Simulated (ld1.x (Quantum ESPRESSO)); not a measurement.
# An ultrasoft potential for promethium, from input to tests

Do these settings give a usable potential? It is generated, then checked for transferability, scattering, ghosts and hardness.

Method: ld1.x (Quantum ESPRESSO) 7.5, PBE, scalar-relativistic.

### Step 1. The atom and the settings

The settings as typed:

```
element                 : promethium (Pm, Z = 61)
type                    : ultrasoft
frozen core             : [Kr] 4d10
valence charge          : 15
reference configuration : 4f5 5s2 5p6 5d0 6s2 6p0
partial waves           : 5s (bound): rcut 2.05, rcutus 2.40 bohr; 6s (bound): rcut 2.05, rcutus 2.40 bohr; 5p (bound): rcut 2.25, rcutus 2.65 bohr; 6p (bound, empty): rcut 2.25, rcutus 2.65 bohr; 5d (bound, empty): rcut 1.80, rcutus 2.50 bohr; 5d channel at 1.15 Ry: rcut 1.80, rcutus 2.50 bohr; 4f (bound): rcut 1.15, rcutus 1.20 bohr; 4f channel at 3.55 Ry: rcut 1.15, rcutus 1.20 bohr
local potential         : all-electron potential smoothed inside 1.25 bohr (lloc = -1)
core correction         : not asked for
augmentation charge     : PSQ, radius 1.15 bohr
```

The nodes and maxima of the atom's own shells, from an earlier all-electron run, set the scale for the radii.

All-electron outer shells of the reference configuration (PBE, scalar-relativistic, ld1.x):

```json
{"shell": "4p", "level (eV)": "-236.70", "outermost node (bohr)": "0.31", "outermost maximum (bohr)": "0.58"}
{"shell": "4d", "level (eV)": "-122.76", "outermost node (bohr)": "0.29", "outermost maximum (bohr)": "0.60"}
{"shell": "5s", "level (eV)": "-41.87", "outermost node (bohr)": "0.70", "outermost maximum (bohr)": "1.29"}
{"shell": "5p", "level (eV)": "-22.67", "outermost node (bohr)": "0.75", "outermost maximum (bohr)": "1.46"}
{"shell": "6s", "level (eV)": "-3.54", "outermost node (bohr)": "1.74", "outermost maximum (bohr)": "3.72"}
{"shell": "4f", "level (eV)": "-2.15", "outermost node (bohr)": "–", "outermost maximum (bohr)": "0.64"}
{"shell": "5d", "level (eV)": "-1.80", "outermost node (bohr)": "0.86", "outermost maximum (bohr)": "2.20"}
{"shell": "6p", "level (eV)": "-1.22", "outermost node (bohr)": "2.10", "outermost maximum (bohr)": "5.02"}
```

### Step 2. The generation run

File Pm.in:

```
 &input
   title='Pm', zed=61., rel=1, dft='PBE', iswitch=3,
   config='[Xe] 4f5 5d0 6s2 6p0',
   nld=4, rlderiv=2.90, eminld=-5.0, emaxld=5.0, deld=0.02
 /
 &inputp
   pseudotype=3, tm=.true., lloc=-1, rcloc=1.25,
   nlcc=.false.,
   which_augfun='PSQ', rmatch_augfun=1.15,
   file_pseudopw='Pm.UPF', file_wfcaegen='ae.wfc', file_wfcncgen='nc.wfc', file_beta='beta', file_chi='chi', file_wfcusgen='us.wfc'
 /
8
5S  1  0   2.00   0.00  2.05  2.40  0.0
6S  2  0   2.00   0.00  2.05  2.40  0.0
5P  2  1   6.00   0.00  2.25  2.65  0.0
6P  3  1   0.00   0.00  2.25  2.65  0.0
5D  3  2   0.00   0.00  1.80  2.50  0.0
5D  3  2   0.00   1.15  1.80  2.50  0.0
4F  4  3   5.00   0.00  1.15  1.20  0.0
4F  4  3   0.00   3.55  1.15  1.20  0.0
 &test
   configts(1)='4f5 5s2 5p6 5d0 6s2 6p0'
 /
```

The run is started by

```bash
$ ld1.x < Pm.in > Pm.out
```

The output, Pm.out (without the banner and most projector matrices):

```text
     Program LD1 v.7.5
     --------------------------- All-electron run ----------------------------

     Pm
     scalar relativistic calculation

     atomic number is 61.00
     dft =PBE   lsd =0 sic =0 latt =0  beta=0.20 tr2=1.0E-14
     Exchange-correlation= PBE
                           (   1   4   3   4   0   0   0)
     mesh =1259 r(mesh) = 100.89962 a.u. xmin = -7.00 dx = 0.01250
     1 Ry =  13.60569312 eV, c = 137.03599908

     n l     nl                  e(Ry)          e(Ha)          e(eV)
     1 0     1S 1( 2.00)     -3309.2406     -1654.6203    -45024.5119
     2 0     2S 1( 2.00)      -538.0379      -269.0189     -7320.3782
     2 1     2P 1( 6.00)      -480.4554      -240.2277     -6536.9290
     3 0     3S 1( 2.00)      -117.3281       -58.6640     -1596.3299
     3 1     3P 1( 6.00)       -99.2502       -49.6251     -1350.3677
     4 0     4S 1( 2.00)       -23.3280       -11.6640      -317.3940
     4 1     4P 1( 6.00)       -17.3969        -8.6985      -236.6970
     3 2     3D 1(10.00)       -74.4846       -37.2423     -1013.4152
     5 0     5S 1( 2.00)        -3.0775        -1.5388       -41.8717
     5 1     5P 1( 6.00)        -1.6663        -0.8331       -22.6710
     4 2     4D 1(10.00)        -9.0225        -4.5113      -122.7576
     4 3     4F 1( 5.00)        -0.1582        -0.0791        -2.1523
     5 2     5D 1( 0.00)        -0.1325        -0.0662        -1.8027
     6 0     6S 1( 2.00)        -0.2603        -0.1302        -3.5419
     6 1     6P 1( 0.00)        -0.0897        -0.0448        -1.2198

     final scf error:  5.3E-15 reached in  32 iterations

     Etot =  -20041.139296 Ry,  -10020.569648 Ha, -272673.591103 eV

     Ekin =   21377.325812 Ry,   10688.662906 Ha,  290853.334783 eV
     Encl =  -48731.525912 Ry,  -24365.762956 Ha, -663026.186974 eV
     Eh   =    7770.315099 Ry,    3885.157549 Ha,  105720.522701 eV
     Exc  =    -457.254295 Ry,    -228.627147 Ha,   -6221.261614 eV

     normalization and overlap integrals

     s(1S/1S) =  1.000000  <r> =   0.0232  <r2> =    0.0007  r(max) =   0.0148
     s(2S/2S) =  1.000000  <r> =   0.0990  <r2> =    0.0116  r(max) =   0.0843
     s(2P/2P) =  1.000000  <r> =   0.0871  <r2> =    0.0093  r(max) =   0.0673
     s(3S/3S) =  1.000000  <r> =   0.2605  <r2> =    0.0775  r(max) =   0.2379
     s(3P/3P) =  1.000000  <r> =   0.2588  <r2> =    0.0776  r(max) =   0.2350
     s(4S/4S) =  1.000000  <r> =   0.5929  <r2> =    0.3966  r(max) =   0.5497
     s(4P/4P) =  1.000000  <r> =   0.6278  <r2> =    0.4481  r(max) =   0.5779
     s(3D/3D) =  1.000000  <r> =   0.2362  <r2> =    0.0657  r(max) =   0.1924
     s(5S/5S) =  1.000000  <r> =   1.4405  <r2> =    2.3351  r(max) =   1.2861
     s(5P/5P) =  1.000000  <r> =   1.6938  <r2> =    3.2647  r(max) =   1.4574
     s(4D/4D) =  1.000000  <r> =   0.6882  <r2> =    0.5498  r(max) =   0.6000
     s(4F/4F) =  1.000000  <r> =   1.0687  <r2> =    1.6306  r(max) =   0.6387
     s(5D/5D) =  1.000000  <r> =   3.3295  <r2> =   13.9176  r(max) =   2.2015
     s(6S/6S) =  1.000000  <r> =   4.3769  <r2> =   21.7639  r(max) =   3.7215
     s(6P/6P) =  1.000000  <r> =   6.1009  <r2> =   42.8032  r(max) =   5.0235

     ------------------------ End of All-electron run ------------------------

     --------------------- Generating US pseudopotential ---------------------

      Generating local potential from pseudized AE potential:
      Matching radius rcloc =   1.2500

      Local pseudo, rcloc= 1.239 Estimated cut-off energy=    16.09 Ry
      Wfc-us  5S rcutus= 2.373  Estimated cut-off energy=     9.87 Ry
      Wfc-us  6S rcutus= 2.373  Estimated cut-off energy=    19.91 Ry
      Wfc-us  5P rcutus= 2.622  Estimated cut-off energy=    12.37 Ry
      Wfc-us  6P rcutus= 2.622  Estimated cut-off energy=    22.68 Ry
      Wfc-us  5D rcutus= 2.495  Estimated cut-off energy=    18.00 Ry
      Wfc-us  5D rcutus= 2.495  Estimated cut-off energy=    23.36 Ry
      Wfc-us  4F rcutus= 1.208  Estimated cut-off energy=   107.42 Ry
      Wfc-us  4F rcutus= 1.208  Estimated cut-off energy=   174.82 Ry

     Q pseudized with Bessel functions
     Expected ecutrho=     457.5632 due to l1=  2   l2=  3

     ------------------- End of pseudopotential generation -------------------

     [... the all-electron block is printed once more ...]


     Computing logarithmic derivative in   2.91653
     Computing logarithmic derivative in   2.91653
     Computing the partial wave expansion
     R is outside the sphere for l=    0 j= 0.00
     R is outside the sphere for l=    0 j= 0.00
     R is outside the sphere for l=    1 j= 0.00
     R is outside the sphere for l=    1 j= 0.00
     R is outside the sphere for l=    2 j= 0.00
     R is outside the sphere for l=    2 j= 0.00
     R is outside the sphere for l=    3 j= 0.00
     R is outside the sphere for l=    3 j= 0.00

     ---------------------- Testing the pseudopotential ----------------------

     Pm
     scalar relativistic calculation

     atomic number is 61.00   valence charge is 15.00
     dft =PBE   lsd =0 sic =0 latt =0  beta=0.20 tr2=1.0E-14
     mesh =1259 r(mesh) = 100.89962 xmin = -7.00 dx = 0.01250

     n l     nl             e AE (Ry)        e PS (Ry)    De AE-PS (Ry)
     4 3     4F   1( 5.00)       -0.15819       -0.15816       -0.00003
     1 0     5S   1( 2.00)       -3.07751       -3.07751       -0.00001
     2 1     5P   1( 6.00)       -1.66629       -1.66628       -0.00000
     3 2     5D   1( 0.00)       -0.13249       -0.13249       -0.00000
     2 0     6S   1( 2.00)       -0.26032       -0.26032       -0.00000
     3 1     6P   1( 0.00)       -0.08965       -0.08965       -0.00000

     eps = 4.3E-16  iter =  9

     Etot =  -20041.139296 Ry,  -10020.569648 Ha, -272673.591103 eV
     Etotps =  -136.767771 Ry,     -68.383886 Ha,   -1860.820327 eV

     Ekin =      63.090907 Ry,      31.545454 Ha,     858.395525 eV
     Encl =    -363.029768 Ry,    -181.514884 Ha,   -4939.271616 eV
     Ehrt =     124.168696 Ry,      62.084348 Ha,    1689.401171 eV
     Ecxc =     -16.189877 Ry,      -8.094938 Ha,    -220.274494 eV
     Epseu=      55.192270 Ry,      27.596135 Ha,     750.929086 eV

     ---------------------- End of pseudopotential test ----------------------
```

It took 2.6 s on 1 thread of Neoverse-V1, shared host. (Generation and the later configuration tests together.)

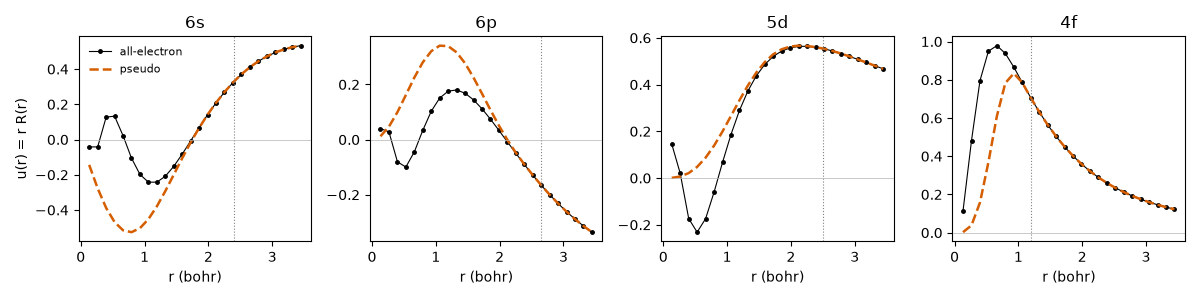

Bound waves of the atom and their pseudo partners (6s, 6p, 5d, 4f), with the matching radii dotted. The curves join 26 sampled radii, too few to resolve the innermost nodes.

(Continued in part 2 of 2.)
